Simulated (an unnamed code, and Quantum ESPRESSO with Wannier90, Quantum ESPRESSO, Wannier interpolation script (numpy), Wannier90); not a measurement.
**free-standing triangular Os monolayer, spacing 3.069 A in the unnamed code and in Quantum ESPRESSO with Wannier90**

The same cell of free-standing triangular Os monolayer, spacing 3.069 A goes through two programs. Which numbers are robust?

Calculated with the unnamed code, and Quantum ESPRESSO with Wannier90; PBE, plane waves, spinors with spin–orbit coupling; Wannier interpolation.

**1. The structure**

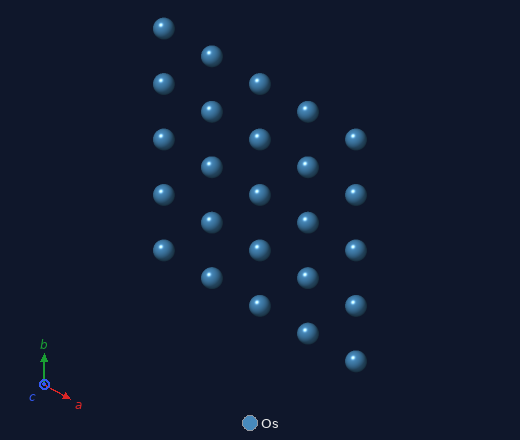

The starting structure, seen from above (osmium blue). 4×4×1 cells are drawn. Some periodic images of atoms are drawn too.

The cell holds 1 atom: 1 Os. Cell: a = 3.069 Å, b = 3.069 Å, c = 14.000 Å, α = 90.0°, β = 90.0°, γ = 120.0°. model lattice. Vacuum lies along c.

 

**2. Self-consistent run, the unnamed code**

Without spin–orbit coupling the anomalous Hall conductivity of a collinear magnet vanishes, so the run uses two-component states. It also sets the energy scale for the windows of the Wannier step. With the coupling on, the direction of the moments lowers the symmetry and decides which components may be finite. A path through the zone is solved too, as a test for the model.

Starting order: parallel moments, majority spin along (0.00, 0.00, 1.00).

input.yaml reads:

```yaml
crystal:
  lattice:
    - [3.069, 0.0, 0.0]
    - [-1.5345, 2.657832, 0.0]
    - [0.0, 0.0, 14.0]
  atoms:
    - { symbol: Os, position: [0.0, 0.0, 0.5], spin: 1.0, spin_axis: [0.0, 0.0, 1.0] }
kpoints:
  mp_grid: { grid: [8, 8, 1] }
  band_path:
    path:
      - [0.0, 0.0, 0.0]
      - [0.4999999975, 3.4e-09, 0.0]
      - [0.3333333317, 0.3333333384, 0.0]
      - [0.0, 0.0, 0.0]
    npoints: 15
scf:
  occupations: { method: fermi_dirac, width: 0.05 }
  n_extra_bands: 12
  max_iter: 120
hamiltonian:
  xc: pbe
  pseudopotentials: { kind: nc_fr }
magnetization:
  noncollinear: true
  spin_orbit: true
basis:
  ecutwfc: 810.0
output:
  write_bands: true
  eigenvalues: true
checkpoint:
  write: ck
```

Command:

```sh
$ dft run input.yaml --threads 2 --pin off --max-ram 6144MiB --backend cpu --events-out ev --progress --plain --runs-dir out
```

Numbers of over 12 decimals in the logs are rounded to 6 here.

What it wrote:

```text
Warning: basis.ecutwfc = 810 eV is below the records' recommended 1006.821291 eV, and the density's cutoff is lower with it unless basis.ecutrho_ratio is high enough to keep the records' density cutoff: compare with a run at a higher cutoff
scf.n_extra_bands = 12 over 16 filled bands (N_el = 16.0): the run solves 28 bands
Engine: dft, aarch64-unknown-linux-gnu
Pseudopotentials: kind: nc_fr
[...]
k-point 0: bands = [... 12 lower, -2.4495, -2.3593, -2.3245, -1.4978, -1.0380, -1.0196, -0.2298, -0.2280, ... 8 higher]
  k-point 1: bands = [... 12 lower, -2.5716, -2.4482, -2.2385, -1.5557, -1.3460, -0.9998, -0.9647, 0.0000, ... 8 higher]
  k-point 2: bands = [... 12 lower, -3.1117, -2.5312, -1.8718, -1.7720, -1.4993, -0.8695, -0.5583, -0.1794, ... 8 higher]
  k-point 9: bands = [... 12 lower, -2.6338, -2.5430, -2.0921, -1.7595, -1.3570, -0.2956, 2.7510, 3.5880, ... 8 higher]
[key lines of the parts left out:]
SCF converged after 13 iterations
Magnetization: |M| = 2.0570 μB,  M = (-0.0000, +0.0000, +2.0570) μB
Free energy (F): -2754.315863 eV
Fermi energy:    -1.230321 eV
```

Wall time 43 s (2 threads of Arm Neoverse V1, shared host); peak memory 0.67 GiB; 84 s of CPU time.

Numbers from this step:

| Item | Value |
| --- | --- |
| Fermi energy | -1.230 eV |
| magnetization | 2.057 μB |

The run ends ferromagnetic, in the typed pattern.

The cutoff lies under the one recommended for these potentials, to save time; total energies need not be converged at it.

**3. Overlaps and projections**

The dense sums are done on a tight-binding model made from this coarse mesh. The frozen window covers the Fermi energy, where the model has to be best; the outer window reaches high to give the trial orbitals states to project on.

Trial orbitals: Os 6s, Os 6p and Os 5d (18 spinor functions). The windows are counted from the Fermi energy of the run before: outer to 38.0 eV above it, frozen to 3.0 eV.

input.yaml, the sections that differ from step 2:

```yaml
kpoints:
  mp_grid: { grid: [8, 8, 1] }
checkpoint:
  read: ck
  post_process_only: true
output:
  wannier:
    kmesh: [5, 5, 1]
    projections:
      - { species: Os, l: s, shell: 6 }
      - { species: Os, l: p, shell: 6 }
      - { species: Os, l: d, shell: 5 }
    seedname: w
    disentanglement:
      window: [-7.07, 36.77]
      frozen_window: [-7.07, 1.77]
      conv_tol: 1.0e-07
      mix: 1.0
    minimise: true
    conv_tol: 1.0e-05
    max_iter: 1500
    write_tb: true
    ahc: { kmesh: [20, 20, 1], sigma_tolerance_s_per_cm: 10.0 }
# crystal, scf, hamiltonian, magnetization, basis: as in step 2
```

What it wrote:

```text
[...]
Os: the file doesn't list 6p, so it is added from the neutral free atom
[...]
Crystal: 1 atoms, lattice volume = 114.196 Å³
Basis set: ecut = 810 eV, 5939 PW (Γ)
Bands: 28, of which v1, the nominal top of the filled ones, is band 16 counted from 1 (15 counted from 0)
Symmetry: 12 space group operations + 12 with time reversal
[...]
k-points: 10 of 64 (time reversal used)
[...]
Wannier search: line search 1 of at most 1500: gauge-dependent spread (as the search counts it) 11.5752729 Å², largest recent change 2.4e0 Å² and fall left 6.6e-2 Å² against conv_tol 1.0e-5 Å², 0 stops escaped
WARN: <dir> by an estimate from the overlaps, the levels of the selected subspace lie 0.034 eV from the frozen bands on average, midway between mesh points. Up to 0.02 eV counts as a good interpolation. More projections, another frozen window or a finer output.wannier.kmesh can bring them closer
[key lines of the parts left out:]
Magnetization: |M| = 2.0570 μB,  M = (-0.0000, -0.0000, +2.0570) μB
Free energy (F): -2754.315863 eV
Fermi energy:    -1.230321 eV
```

The job ended after 3.9 min (2 threads; peak memory 1.6 GiB; 7.6 min of CPU time).

Numbers from this step:

| Quantity | Value |
| --- | --- |
| gauge-invariant spread | 17.16 Å² |
| total spread | 21.66 Å² |
| line searches of the spread | 80 |
| subspace iterations | 66 |
| mean miss of frozen states between mesh points | 0.03352 eV |

**4. Berry-phase sums**

Now the model is summed over the zone. Several meshes show the convergence; the finer ones use the symmetry of the state to skip equivalent points.

A script picks the subspace from the projections, lowers the spread by a short descent, and takes spin and orbital operators from the orthonormalised projections. Pairs of states closer than 0.02 eV are damped in the spin and orbital sums (the key broadening serves the optics alone). Meshes are rounded to multiples of the Wannier mesh, and the results are averaged over the point group, which imposes its zeros and equalities. The tops of the windows are set anew from the energies on the Wannier mesh. The key l_leaves_out drops the listed p shells from the orbital operator. The cell holds 14.0 Å along the normal, vacuum included. Logs give S/cm of that cell; tables and results give the sheet's conductance, and components with a current or field along the normal have no meaning. The axis is that of the majority spin, which the programs print as a positive magnetization.

berry.in reads:

```
seed = w
model = projections
fermi_energy = -1.23032
temperature = 200
threads = 2
electrons = 8
moments = 0.000 0.000 1.401
meshes = 60 60 1  130 130 1  195 195 1
reduce_mesh = true
outer_window = -7.07 36.73
frozen_window = -7.07 1.77
subspace_iterations = 15
spread_steps = 150
start = atomic
l_leaves_out = 2  # p shells of the metals
broadening = 0.2
plane = -0.5 -0.5 -0.0  1 0 0  0 1 0
plane_points = 61
node_window = 0.2
node_mesh = 14
tight_binding_limit = true
bands_file = bands.tsv
path = 0 0 0  0.5 3.4e-09 0  0.33333333 0.33333334 0  0 0 0
check_window = 1.5
```

Command:

```sh
$ python berry.py berry.in
```

What it wrote:

```text
Wannier interpolation of Berry-phase quantities

 bands 151, functions 18, k-points 25 (5 5 1), neighbours 8
 states in the outer window: 116 to 142; frozen: 10 to 14
 subspace: Omega_I = 16.7328 A^2 after 15 iterations; least singular value of the projections 1.22e-01; spread descent 150 steps; share on the trial orbitals 0.9477
 total spread 21.4232 A^2
   n      centre (A)                     spread (A^2)
   1    0.3151    0.4287    6.6660     1.1726
   2    0.1526   -0.5221    6.7558     1.1386
   3    0.3337    0.3702    7.5697     1.2777
   4    0.3217   -0.3537    7.5995     1.1973
   5   -0.3929    0.3587    6.7448     1.1484
   6   -0.4278   -0.2651    6.7355     1.1317
[...]
sums are averaged over 24 operations of the point group (12 with time reversal)
 Fermi level of the model for 8 electrons at 200 K: -1.2389 eV (-9 meV from the typed one)

 bands on the path within 1.5 eV of the Fermi level: miss against the run's own, r.m.s. 31.0 meV, largest 220 meV (620 levels)
 model ready after 7 s

 anomalous Hall conductivity at the Fermi level (S/cm)
   mesh            T = 0: yz          zx          xy    |  T: yz          zx          xy       seconds   points summed
   60   60    1          0.0         0.0      -242.4  |         0.0         0.0      -225.6       1.2      3600
  130  130    1          0.0         0.0      -212.0  |         0.0         0.0      -235.9       0.6      1750
  195  195    1          0.0         0.0      -206.2  |         0.0         0.0      -231.8       1.2      3675
 mesh 60 60 1: spin Hall z:xy x:yz y:zx      30.2      -1.5      41.8; orbital     931.5    -301.0      52.3; Nernst   0.000   0.000   0.471
 mesh 130 130 1: spin Hall z:xy x:yz y:zx      26.4      -1.9      42.8; orbital     933.6    -301.5      57.1; Nernst   0.000   0.000   0.725
 mesh 195 195 1: spin Hall z:xy x:yz y:zx      27.8      -2.0      42.6; orbital     934.4    -301.6      56.4; Nernst   0.000   0.000   0.667
 without the off-diagonal position elements, mesh 130 130 1, at T:         0.0         0.0      -242.8
 largest part removed by the averaging on the shifted mesh 60 60 1 (noise of model and mesh): ahc 0, shc 48, ohc 81

 at the Fermi level, T = 200 K: states below 8.000, density of states 1.530 /eV a cell
 anomalous Nernst conductivity yz zx xy (A/(m K)):     0.000     0.000     0.667
 plasma energies xx yy zz (eV):    4.127    4.127    0.000
 spin moment of the model (muB):    0.000    0.000    1.904
 orbital moment about the atoms (muB):   0.0000   0.0000   0.3961
 spin Hall conductivity ((hbar/e) S/cm); rows current, columns field
   x         0.0        0.0        0.0
             0.0        0.0       -2.0
             0.0      -42.6        0.0
   y         0.0        0.0        2.0
             0.0        0.0        0.0
            42.6        0.0        0.0
   z         0.0       27.8        0.0
           -27.8        0.0        0.0
             0.0        0.0        0.0
 orbital (atom-centred) Hall conductivity ((hbar/e) S/cm); rows current, columns field
   x         0.0        0.0        0.0
             0.0        0.0     -301.6
             0.0      -56.4        0.0
   y         0.0        0.0      301.6
             0.0        0.0        0.0
            56.4        0.0        0.0
   z         0.0      934.4        0.0
          -934.4        0.0        0.0
             0.0        0.0        0.0
[...]
curvature map on 61 x 61 points: largest |Omega| x y z (A^2)       14.0       14.1      344.0

 touching points of neighbouring bands within 0.2 eV: 0 found (0 s; the search isn't exhaustive)
    k (fractional)              lower band  E-EF (eV)  Chern number

 done after 11 s
```

It took 12 s on 2 threads; peak memory 0.38 GiB.

The model follows the run's bands within 1.5 eV of the Fermi energy to 31 meV r.m.s. and 220 meV at worst, inside the 50 and 400 meV that were set as limits.

On the meshes from coarse to fine the Hall conductance at 200 K reads -0.815, -0.853 and -0.838 e²/h. The last step changes it by about 2 %, so at the Fermi energy the sum has settled for this model.

On the meshes from coarse to fine the spin Hall component z:xy at 200 K reads 0.109, 0.095 and 0.100 (hbar/e) e²/h. The value is small, and the last step changes it by about 0.005.

T = 200 K, mesh [195, 195, 1]. The anomalous Hall conductivity, xy by shift of the Fermi energy, zero at the neutral filling:

| shift of the Fermi energy (eV) | anomalous Hall conductivity, xy (e²/h) |
| --- | --- |
| -1.4 | 0.0790 |
| -1.2 | 0.665 |
| -1.0 | -0.455 |
| -0.8 | 0.423 |
| -0.6 | -1.40 |
| -0.4 | -4.05 |
| -0.2 | 0.097 |
| 0.0 | -0.838 |
| 0.2 | -0.057 |
| 0.4 | -1.36 |
| 0.6 | -4.03 |
| 0.8 | -4.68 |
| 1.0 | -1.20 |
| 1.2 | -0.991 |
| 1.4 | -1.57 |

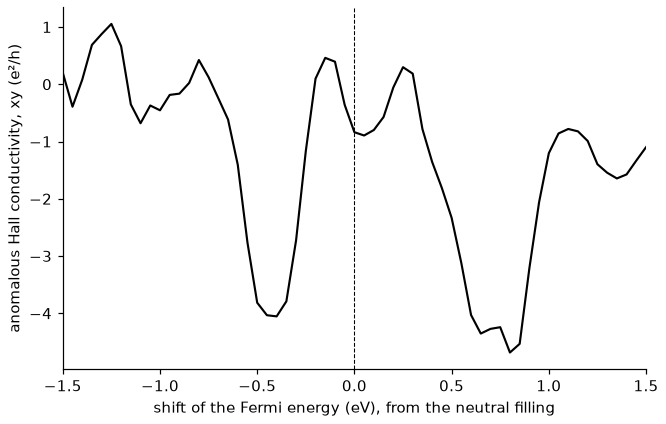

Anomalous Hall conductivity, xy against shift of the Fermi energy.

T = 200 K, mesh [195, 195, 1]. Table of spin Hall conductivity, z:xy by shift of the Fermi energy, zero at the neutral filling:

| shift of the Fermi energy (eV) | spin Hall conductivity, z:xy ((hbar/e) e²/h) |
| --- | --- |
| -1.4 | 0.186 |
| -1.2 | 0.879 |
| -1.0 | 2.10 |
| -0.8 | 0.758 |
| -0.6 | 0.280 |
| -0.4 | 0.067 |
| -0.2 | 0.127 |
| 0.0 | 0.100 |
| 0.2 | 0.159 |
| 0.4 | 0.447 |
| 0.6 | 1.23 |
| 0.8 | 0.248 |
| 1.0 | 0.938 |
| 1.2 | 1.36 |
| 1.4 | 1.44 |

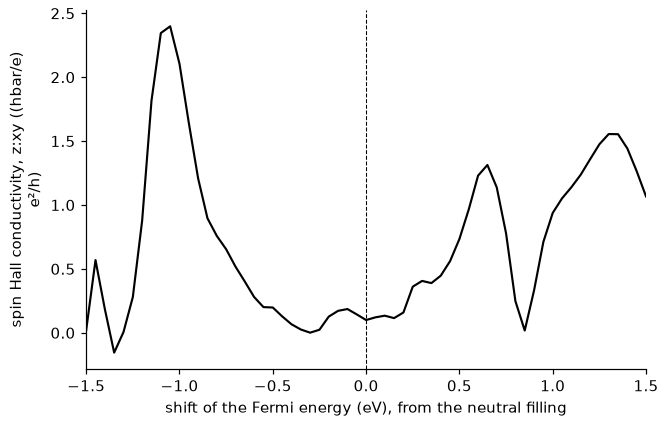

Spin Hall conductivity, z:xy against shift of the Fermi energy.

**5. Self-consistent run, Quantum ESPRESSO**

The second program starts from the same cell and the same pattern of moments (typed as fractions of the valence charge, somewhat larger).

Starting order: parallel moments, majority spin along (0.00, 0.00, 1.00).

scf.in reads:

```
&control
  calculation = 'scf', prefix = 'w', outdir = './tmp', pseudo_dir = './pseudo'
/
&system
  ibrav = 0, nat = 1, ntyp = 1
  ecutwfc = 63
  occupations = 'smearing', smearing = 'fd', degauss = 0.003675
  nbnd = 29
  noncolin = .true., lspinorb = .true.
  starting_magnetization(1) = 0.094, angle1(1) = 0.0000, angle2(1) = 0.0000
/
&electrons
  conv_thr = 1e-09, mixing_beta = 0.4, mixing_mode = 'plain', electron_maxstep = 100
/
CELL_PARAMETERS angstrom
 3.06900000 0.00000000 0.00000000
 -1.53450000 2.65783200 0.00000000
 0.00000000 0.00000000 14.00000000
ATOMIC_SPECIES
 Os 1.0 Os.upf
ATOMIC_POSITIONS crystal
 Os 0.00000000 0.00000000 0.50000000
K_POINTS automatic
 8 8 1 0 0 0
```

Command:

```sh
$ OMP_NUM_THREADS=1 mpirun -n 2 pw.x -nk 2 -in scf.in > scf.out
```

What it wrote:

```text
[excerpt: banner, timings and solver notes left out]
Program PWSCF v.7.5 starts
     bravais-lattice index     =            0
     lattice parameter (alat)  =       5.7996  a.u.
     unit-cell volume          =     770.6356 (a.u.)^3
     number of atoms/cell      =            1
     number of atomic types    =            1
     number of electrons       =        16.00
     number of Kohn-Sham states=           29
[...]
Called by *egterg:
     Called by h_psi:
     General routines
     Parallel routines
=------------------------------------------------------------------------------=
   JOB DONE.
=------------------------------------------------------------------------------=
=------------------------------------------------------------------------------=
   JOB DONE.
=------------------------------------------------------------------------------=
[key lines of the parts left out:]
total magnetization       =     0.00     0.00     2.08 Bohr mag/cell
!    total energy              =    -202.43901206 Ry
the Fermi energy is    -1.2204 ev
convergence has been achieved in  12 iterations
```

Read from the output:

| Quantity | Value |
| --- | --- |
| Fermi energy | -1.220 eV |
| magnetization | 0, 0, 2.08 μB |
| absolute magnetization | 2.12 μB |

The run ends ferromagnetic, in the typed pattern.

**6. Non-self-consistent run**

This interface needs every point of a uniform mesh, without symmetry, and many empty states for the outer window.

nscf.in reads:

```
&control
  calculation = 'nscf', prefix = 'w', outdir = './tmp', pseudo_dir = './pseudo', verbosity = 'low'
/
&system
  ibrav = 0, nat = 1, ntyp = 1
  ecutwfc = 63
  occupations = 'smearing', smearing = 'fd', degauss = 0.003675
  nbnd = 89
  noncolin = .true., lspinorb = .true.
  starting_magnetization(1) = 0.094, angle1(1) = 0.0000, angle2(1) = 0.0000
  nosym = .true., noinv = .true.
/
&electrons
  conv_thr = 1e-09, mixing_beta = 0.4, mixing_mode = 'plain', electron_maxstep = 100, diago_full_acc = .true.
/
CELL_PARAMETERS angstrom
 3.06900000 0.00000000 0.00000000
 -1.53450000 2.65783200 0.00000000
 0.00000000 0.00000000 14.00000000
ATOMIC_SPECIES
 Os 1.0 Os.upf
ATOMIC_POSITIONS crystal
 Os 0.00000000 0.00000000 0.50000000
K_POINTS crystal
25
 0.0000000000 0.0000000000 0.0000000000 0.04000000
 0.0000000000 0.2000000000 0.0000000000 0.04000000
 0.0000000000 0.4000000000 0.0000000000 0.04000000
 ... (the rest of the uniform mesh)
```

Command:

```sh
$ OMP_NUM_THREADS=1 mpirun -n 2 pw.x -nk 2 -in nscf.in > nscf.out
```

What it wrote:

```text
[excerpt: banner, timings and solver notes left out]
[banner, memory and clock lines left out]
     bravais-lattice index     =            0
     lattice parameter (alat)  =       5.7996  a.u.
     unit-cell volume          =     770.6356 (a.u.)^3
     number of atoms/cell      =            1
     number of atomic types    =            1
     number of electrons       =        16.00
     number of Kohn-Sham states=           89
     kinetic-energy cutoff     =      63.0000  Ry
     charge density cutoff     =     252.0000  Ry
[...]
18.8809  18.9971  19.0415  19.1965  19.2709  19.5539  19.6586  19.9340
    20.2864  20.7468  21.1989  21.7350  22.4233  22.6740  22.9493  23.1714
    23.5228  23.5697  23.6482  23.9063  24.1499  24.1832  24.9127  25.1837
    25.2954  25.4859  25.9167  26.2609  26.2865  26.6986  27.1156  27.3448
    27.8409
     the Fermi energy is    -1.1594 ev
     (compare with:    -1.2204 eV, computed in scf)
     XML data file, pseudopotentials, collected wavefunctions
```

**7. Overlaps, projections and spin matrices**

Overlaps between neighbouring points give spreads and the position operator; the spin matrices serve the spin current.

pw2wan.in reads:

```
&inputpp
  outdir = './tmp', prefix = 'w', seedname = 'w'
  write_mmn = .true., write_amn = .true., write_spn = .true., spn_formatted = .true.
/
```

Command:

```sh
$ OMP_NUM_THREADS=1 mpirun -n 2 pw2wannier90.x -in pw2wan.in > pw2wannier90.out
```

What it wrote:

```text
[excerpt: banner, timings and solver notes left out]
[banner, memory and clock lines left out]
     Reading nscf_save data
     ./tmp/w.save/
     IMPORTANT: XC functional enforced from input :
     Exchange-correlation= PBE
                           (   1   4   3   4   0   0   0)
     Any further DFT definition will be discarded
     Please, verify this is what you really want
     Reading collected, re-writing distributed wavefunctions
      Spin CASE ( non-collinear )
  Wannier mode is: standalone
  -----------------
  *** Reading nnkp
  -----------------
[...]
0.000000    0.000000    2.280873  1  1  1    1.000000
[... cut ...]
  *** Compute  A projections
  Number of local k points =       25
  AMN calculated
  ---------------
  *** Compute  M
  ---------------
  Number of local k points =       25
  MMN calculated
  ------------------
  *** Compute  Spin
  ------------------
  Number of local k points =       25
  SPIN calculated
  *** Orbital terms are not computed
  *** SHC terms are not computed
  ----------------
  *** Write bands
  ----------------
  *** Plot info is not printed
  *** Parity info is not printed
  ------------
  *** Stop pp
  ------------
     Internal routines:
     Internal routines:
```

(Continued in part 2 of 2.)

[Logs and program files are shortened in this print: banners, set-up blocks, solver, clock and traceback lines can be left out without a mark of their own.]

[Logs are printed without paths, hosts, clocks, repeated set-up lines and the standing remarks that a program may print on its own settings, such as how far it seeks lower states.]

[Hosts, paths, dates, database ids (printed as entryN), source tags and the programs' standing remarks are cut or masked in the printed files.]

[Where a cell is said to come from a database of computed structures, the database is the Materials Project.]

[Lattice constants of own cells that a recipe calls measured were typed without a cited source.]
